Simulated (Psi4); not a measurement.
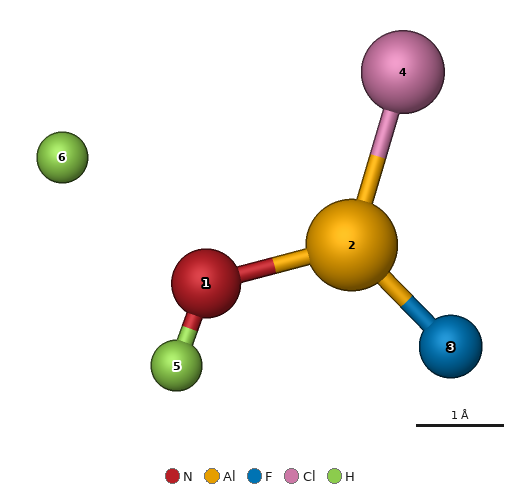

The input geometry (ball-and-stick view, seen on its broad side; atoms are numbered from 1 in the order of the input). Sticks mark near contacts. Bond lengths as drawn: Al–Cl 2.08 Å, Al–F 1.64 Å, Al–N 1.75 Å and H–N 1.01 Å.

# Run report: AlNH2ClF, single-point calculation (part 1 of 2)

AlNH2ClF, computed with PBE0/def2-SVP, UKS, dispersion D4 (Psi4 1.11).

**The input (job.py)**
```python
import psi4

psi4.set_memory('1600 MB')
psi4.set_num_threads(1)
psi4.core.set_output_file('psi4.out', False)

with open('alclfh2n.xyz') as f:
    atoms = ''.join(f.readlines()[2:])
m = psi4.geometry('0 1\n' + atoms + 'symmetry c1')

options = {'basis': 'def2-SVP', 'reference': 'uks', 'guess_mix': True}
psi4.set_options(options)

psi4.set_options({'reference': 'uhf', 'stability_analysis': 'follow', 'max_attempts': 5})
psi4.energy("scf")
psi4.set_options({'reference': 'uks', 'stability_analysis': 'none', 'guess': 'read', 'guess_mix': False})

e, wfn = psi4.energy("pbe0-d4", return_wfn=True)
print('E =', round(e, 9))
```

**File alclfh2n.xyz**
```
6
AlClFH2N
N      0.527043     0.450535     0.849096
Al     0.791843    -1.271165     0.967196
F      1.681143    -1.877565     2.205996
Cl    -0.001757    -2.581465    -0.438704
H      0.885643     1.129435     1.499696
H     -0.645100     1.426000    -0.754900
```

Run as:
```bash
python job.py
```

**Output**
```
=> Loading Basis Set <=

    Name: DEF2-SVP
    Role: ORBITAL
    Keyword: BASIS

         ---------------------------------------------------------
                                   SCF
                              UHF Reference
                        1 Threads,   1525 MiB Core
         ---------------------------------------------------------

  ==> Geometry <==

    Molecular point group: c1
    Full point group: C1

    Geometry (in Angstrom), charge = 0, multiplicity = 1:

       Center              X                  Y                   Z               Mass
    ------------   -----------------  -----------------  -----------------  -----------------
         N           -0.100645353733     2.011421466623     0.175608205301    14.003074004430
         AL           0.164154646267     0.289721466623     0.293708205301    26.981538530000
         F            1.053454646267    -0.316678533377     1.532508205301    18.998403162730
         CL          -0.629445353733    -1.020578533377    -1.112191794699    34.968852682000
         H            0.257954646267     2.690321466623     0.826208205301     1.007825032230
         H           -1.272788353733     2.986886466623    -1.428387794699     1.007825032230

  Running in c1 symmetry.

  Rotational constants: A =      0.19782  B =      0.10589  C =      0.06897 [cm^-1]
  Rotational constants: A =   5930.54245  B =   3174.45699  C =   2067.68295 [MHz]
  Nuclear repulsion =  194.061675676742652

  Charge       = 0
  Multiplicity = 1
  Electrons    = 48
  Nalpha       = 24
  Nbeta        = 24

  ==> Algorithm <==

  SCF Algorithm Type is DF.
  DIIS enabled.
  MOM disabled.
  Fractional occupation disabled.
  Guess Type is SAD.
  Energy threshold   = 1.00e-06
  Density threshold  = 1.00e-06
  Integral threshold = 1.00e-12

  ==> Primary Basis <==

  Basis Set: DEF2-SVP
    Blend: DEF2-SVP
    Number of shells: 34
    Number of basis functions: 74
    Number of Cartesian functions: 78
    Spherical Harmonics?: true
    Max angular momentum: 2

   => Loading Basis Set <=

    Name: (DEF2-SVP AUX)
    Role: JKFIT
    Keyword: DF_BASIS_SCF

  ==> Integral Setup <==

  DFHelper Memory: AOs need 0.020 GiB; user supplied 1.118 GiB.
  SCF_SUBTYPE=INCORE selected. In-core MEM_DF algorithm will be used.
  Using in-core AOs.

  ==> MemDFJK: Density-Fitted J/K Matrices <==

    J tasked:                   Yes
    K tasked:                   Yes
    wK tasked:                   No
    Memory [MiB]:              1144
    Algorithm:                 Core
    Schwarz Cutoff:           1E-12
    Mask sparsity (%):       5.3689
    Fitting Condition:        1E-10

   => Auxiliary Basis Set <=

  Basis Set: (DEF2-SVP AUX)
    Blend: DEF2-UNIVERSAL-JKFIT
    Number of shells: 138
    Number of basis functions: 446
    Number of Cartesian functions: 536
    Spherical Harmonics?: true
    Max angular momentum: 4

  Minimum eigenvalue in the overlap matrix is 2.5074111632E-02.
  Reciprocal condition number of the overlap matrix is 6.2641356428E-03.
    Using symmetric orthogonalization.

  ==> Pre-Iterations <==

  SCF Guess: Superposition of Atomic Densities via on-the-fly atomic UHF (no occupation information).

   -------------------------
    Irrep   Nso     Nmo
   -------------------------
     A         74      74
   -------------------------
    Total      74      74
   -------------------------

  ==> Iterations <==

                           Total Energy        Delta E     RMS |[F,P]|

   @DF-UHF iter SAD:  -854.79212511245657   -8.54792e+02   0.00000e+00
  Mixing beta HOMO/LUMO orbitals (24,25)
   @DF-UHF iter   1:  -855.78736011094588   -9.95235e-01   9.23418e-03 ADIIS/DIIS
   @DF-UHF iter   2:  -855.63022542134752    1.57135e-01   1.13471e-02 ADIIS/DIIS
   @DF-UHF iter   3:  -855.60035583892625    2.98696e-02   1.28460e-02 ADIIS/DIIS
   @DF-UHF iter   4:  -856.06458874664713   -4.64233e-01   1.05822e-03 ADIIS/DIIS
   @DF-UHF iter   5:  -856.07373477672456   -9.14603e-03   6.06015e-04 ADIIS/DIIS
   @DF-UHF iter   6:  -856.07688196673791   -3.14719e-03   3.89328e-04 ADIIS/DIIS
   @DF-UHF iter   7:  -856.07835142664919   -1.46946e-03   1.49265e-04 ADIIS/DIIS
   @DF-UHF iter   8:  -856.07881379299124   -4.62366e-04   1.08942e-04 ADIIS/DIIS
   @DF-UHF iter   9:  -856.07906375596247   -2.49963e-04   7.69701e-05 DIIS
   @DF-UHF iter  10:  -856.07935214503482   -2.88389e-04   4.39522e-05 DIIS
   @DF-UHF iter  11:  -856.07943007457641   -7.79295e-05   5.01993e-05 DIIS
   @DF-UHF iter  12:  -856.07939357615601    3.64984e-05   3.17267e-05 DIIS
   @DF-UHF iter  13:  -856.07941949941687   -2.59233e-05   9.02365e-06 DIIS
   @DF-UHF iter  14:  -856.07942311040597   -3.61099e-06   2.29063e-06 DIIS
   @DF-UHF iter  15:  -856.07942317346669   -6.30607e-08   8.88801e-07 DIIS
  Energy and wave function converged.

    Negative totally symmetric eigenvalue detected: -0.225880
    Wavefunction unstable!
    Lowest UHF->UHF stability eigenvalues:
       A -0.225880

    Rotating orbitals by 0.5 * pi / 2 radians along unstable eigenvector.
    Running SCF again with the rotated orbitals.
   @DF-UHF iter  16:  -855.98317864890544   -8.55983e+02   3.72243e-03 ADIIS/DIIS
   @DF-UHF iter  17:  -856.13437651659808   -1.51198e-01   1.51807e-03 ADIIS/DIIS
   @DF-UHF iter  18:  -856.15823053521035   -2.38540e-02   5.67131e-04 ADIIS/DIIS
   @DF-UHF iter  19:  -856.16086714337087   -2.63661e-03   1.75849e-04 ADIIS/DIIS
   @DF-UHF iter  20:  -856.16120048408584   -3.33341e-04   5.66376e-05 DIIS
   @DF-UHF iter  21:  -856.16124087507023   -4.03910e-05   1.76884e-05 DIIS
   @DF-UHF iter  22:  -856.16124398835109   -3.11328e-06   1.20366e-05 DIIS
   @DF-UHF iter  23:  -856.16124637257531   -2.38422e-06   1.05942e-05 DIIS
   @DF-UHF iter  24:  -856.16124962060564   -3.24803e-06   1.03349e-05 DIIS
   @DF-UHF iter  25:  -856.16125323123447   -3.61063e-06   1.02194e-05 DIIS
   @DF-UHF iter  26:  -856.16125975671173   -6.52548e-06   1.00864e-05 DIIS
   @DF-UHF iter  27:  -856.16128263601911   -2.28793e-05   9.74730e-06 DIIS
   @DF-UHF iter  28:  -856.16133540800809   -5.27720e-05   1.04966e-05 DIIS
   @DF-UHF iter  29:  -856.16132631527330    9.09273e-06   1.01158e-05 DIIS
   @DF-UHF iter  30:  -856.16132608695625    2.28317e-07   9.59801e-06 DIIS
   @DF-UHF iter  31:  -856.16142322847611   -9.71415e-05   2.87756e-05 DIIS
   @DF-UHF iter  32:  -856.16141424764760    8.98083e-06   1.18788e-05 DIIS
   @DF-UHF iter  33:  -856.16145599782715   -4.17502e-05   1.44478e-04 ADIIS/DIIS
   @DF-UHF iter  34:  -856.16145086206120    5.13577e-06   1.48616e-04 ADIIS/DIIS
   @DF-UHF iter  35:  -856.16146696851069   -1.61064e-05   1.34482e-04 ADIIS/DIIS
   @DF-UHF iter  36:  -856.16147966729102   -1.26988e-05   1.22408e-04 ADIIS/DIIS
   @DF-UHF iter  37:  -856.16149536645844   -1.56992e-05   1.10391e-04 ADIIS/DIIS
   @DF-UHF iter  38:  -856.16153146558565   -3.60991e-05   5.79501e-05 DIIS
   @DF-UHF iter  39:  -856.16153660626799   -5.14068e-06   7.73873e-05 DIIS
   @DF-UHF iter  40:  -856.16155002647133   -1.34202e-05   5.17221e-05 DIIS
   @DF-UHF iter  41:  -856.16156114807347   -1.11216e-05   7.80097e-06 DIIS
   @DF-UHF iter  42:  -856.16156249178709   -1.34371e-06   9.36932e-06 DIIS
   @DF-UHF iter  43:  -856.16156285017473   -3.58388e-07   8.13101e-07 DIIS
    Wavefunction stable under totally symmetric rotations.
    Lowest totally symmetric eigenvalue: 0.001675
    Lowest UHF->UHF stability eigenvalues:
       A 0.001675

    Stability analysis over.

  ==> Post-Iterations <==

   @Spin Contamination Metric:   9.102388663E-01
   @S^2 Expected:                0.000000000E+00
   @S^2 Observed:                9.102388663E-01
   @S   Expected:                0.000000000E+00
   @S   Observed:                0.000000000E+00

    Orbital Energies [Eh]
    ---------------------

    Alpha Occupied:

       1A   -104.782814     2A    -58.519176     3A    -26.261415
       4A    -15.565239     5A    -10.546822     6A     -8.021200
       7A     -8.019200     8A     -8.019031     9A     -4.949467
      10A     -3.269953    11A     -3.268912    12A     -3.267354
      13A     -1.526662    14A     -1.080184    15A     -1.014671
      16A     -0.688761    17A     -0.640077    18A     -0.639275
      19A     -0.619829    20A     -0.528433    21A     -0.496828
      22A     -0.474820    23A     -0.466986    24A     -0.410890

    Alpha Virtual:

      25A      0.049090    26A      0.106657    27A      0.117465
      28A      0.201144    29A      0.237279    30A      0.264531
      31A      0.302610    32A      0.432872    33A      0.503325
      34A      0.539744    35A      0.591055    36A      0.615985
      37A      0.662896    38A      0.686037    39A      0.820386
      40A      0.838811    41A      0.904544    42A      0.949049
      43A      1.036309    44A      1.045417    45A      1.052251
      46A      1.054947    47A      1.076338    48A      1.098992
      49A      1.162313    50A      1.200139    51A      1.239040
      52A      1.270691    53A      1.383292    54A      1.568412
      55A      1.575492    56A      1.593843    57A      1.603995
      58A      1.636798    59A      1.683282    60A      1.684505
      61A      1.771678    62A      1.981263    63A      2.052183
      64A      2.441729    65A      2.594399    66A      2.757802
      67A      2.876112    68A      3.054627    69A      3.473032
      70A      3.478549    71A      3.545224    72A      3.580278
      73A      3.594730    74A      3.883308

    Beta Occupied:

       1A   -104.782757     2A    -58.519521     3A    -26.262069
       4A    -15.597525     5A    -10.546758     6A     -8.021083
       7A     -8.019091     8A     -8.018975     9A     -4.950176
      10A     -3.269927    11A     -3.269676    12A     -3.268317
      13A     -1.528586    14A     -1.129369    15A     -1.078347
      16A     -0.694694    17A     -0.647325    18A     -0.643658
      19A     -0.640106    20A     -0.558939    21A     -0.529296
      22A     -0.477895    23A     -0.467429    24A     -0.456139

    Beta Virtual:

      25A      0.069168    26A      0.104470    27A      0.112894
      28A      0.196401    29A      0.214109    30A      0.261122
      31A      0.294013    32A      0.434176    33A      0.500921
      34A      0.526309    35A      0.584675    36A      0.661608
      37A      0.670697    38A      0.775500    39A      0.817731
      40A      0.834073    41A      0.856194    42A      0.944168
      43A      0.998982    44A      1.016964    45A      1.049583
      46A      1.053613    47A      1.067456    48A      1.098035
      49A      1.118542    50A      1.197050    51A      1.238298
      52A      1.262991    53A      1.377007    54A      1.569092
      55A      1.575633    56A      1.621768    57A      1.653519
      58A      1.682152    59A      1.724838    60A      1.738178
      61A      1.804014    62A      2.005498    63A      2.049551
      64A      2.416797    65A      2.503624    66A      2.672427
      67A      2.852712    68A      2.991005    69A      3.472427
      70A      3.477747    71A      3.544545    72A      3.555605
      73A      3.591435    74A      3.881305

    Final Occupation by Irrep:
              A
    DOCC [    24 ]
    SOCC [     0 ]
    NA   [    24 ]
    NB   [    24 ]

  @DF-UHF Final Energy:  -856.16156285017473

   => Energetics <=

    Nuclear Repulsion Energy =            194.0616756767426523
    One-Electron Energy =               -1573.9907914479790634
    Two-Electron Energy =                 523.7675529210616787
    Total Energy =                       -856.1615628501747324

  UHF NO Occupations:
  HONO-2 :   22  A 1.9982066
  HONO-1 :   23  A 1.9980078
  HONO-0 :   24  A 1.3143426
  LUNO+0 :   25  A 0.6856574
  LUNO+1 :   26  A 0.0019922
  LUNO+2 :   27  A 0.0017934
  LUNO+3 :   28  A 0.0007113

Computation Completed

Properties will be evaluated at   0.000000,   0.000000,   0.000000 [a0]

Properties computed using the SCF density matrix

 Multipole Moments:

 ------------------------------------------------------------------------------------
     Multipole            Electronic (a.u.)      Nuclear  (a.u.)        Total (a.u.)
 ------------------------------------------------------------------------------------
```

Time and hardware: the Psi4 run behind this (6 atoms in its input) took 26 s of wall time on one thread of Intel Xeon at 2.5 GHz (Skylake/Cascade Lake). The host was shared with other jobs.
